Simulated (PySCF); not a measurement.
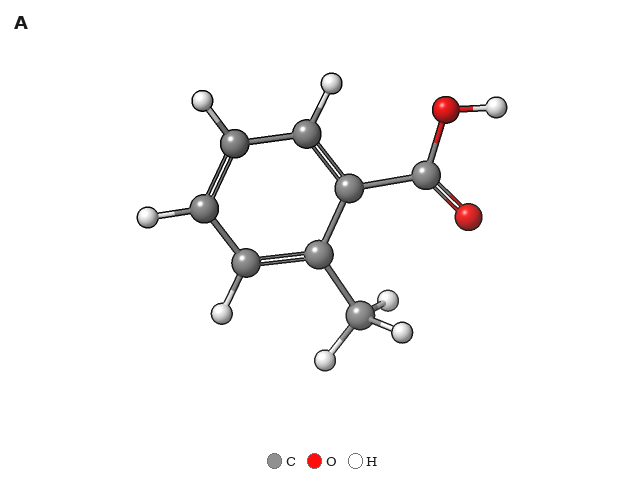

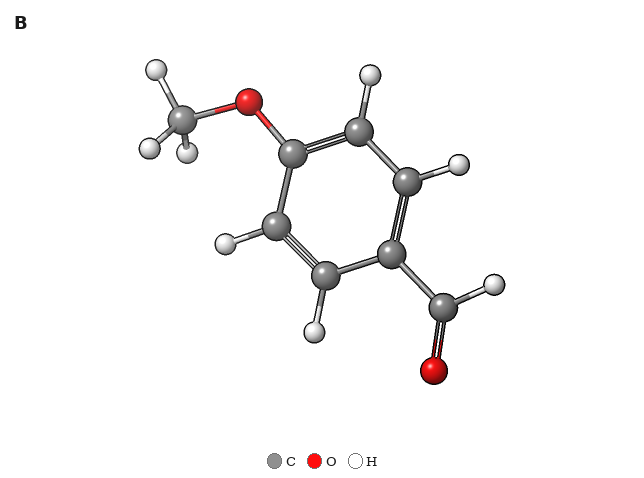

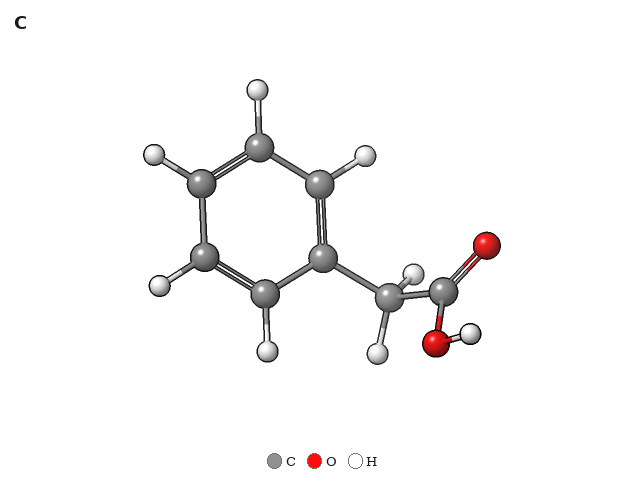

3 stationary structures of one formula. Geometries: PBE0-D3(BJ)/def2-SVP. Electronic energies: PBE0-D3(BJ)/def2-SVP (PySCF 2.14.0), without zero-point energy. No frequency run is at hand to confirm each as a minimum. Each is one conformer, not always the lowest.

**How are they related?**

They are constitutional isomers of C8H8O2: A `Cc1ccccc1C(=O)O`, B `COc1ccc(C=O)cc1`, C `O=C(O)Cc1ccccc1`.

**Rank them by energy, lowest first.**

A is lowest; C lies 0.193 eV above it, B lies 1.338 eV above it.

Cost: 3 timed runs behind this (PBE0-D3(BJ)/def2-SVP geometry optimisation; inputs of 18 atoms) took 85 s to 2.6 min of wall time each, on one thread (processor not recorded).
